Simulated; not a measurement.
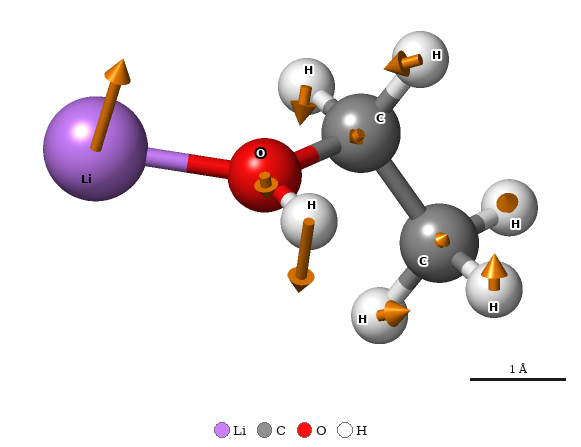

A relaxation of C2H6LiO (charge +1). The starting structure is drawn; orange arrows show the displacements, 10 times their true length. The two geometries are superimposed by the best rigid fit.

The picture is a ball-and-stick view, seen at a tilt.

Theory: RKS PBE0-D4/def2-TZVP. Set-up: force threshold 0.005 eV/Å; at most 200 steps.

### What did the optimiser do to the structure, and how much energy did it gain?

The energy falls by 3.52 kJ/mol in 7 geometry steps. Largest force component: 0.7 eV/Å at the start, 0.0045 eV/Å at the end. The Li atom moves most after the best rigid fit: 0.11 Å. Largest moves by element: Li 0.11 Å, H 0.10 Å, O 0.03 Å, C 0.02 Å. Some distances before and after: C–H 1.108 → 1.091 Å, H–O 0.979 → 0.964 Å, C–O 1.474 → 1.461 Å, C–C 1.512 → 1.502 Å. Cost: 8.5 s on 4 threads of Intel Xeon Platinum 8488C (shared host).
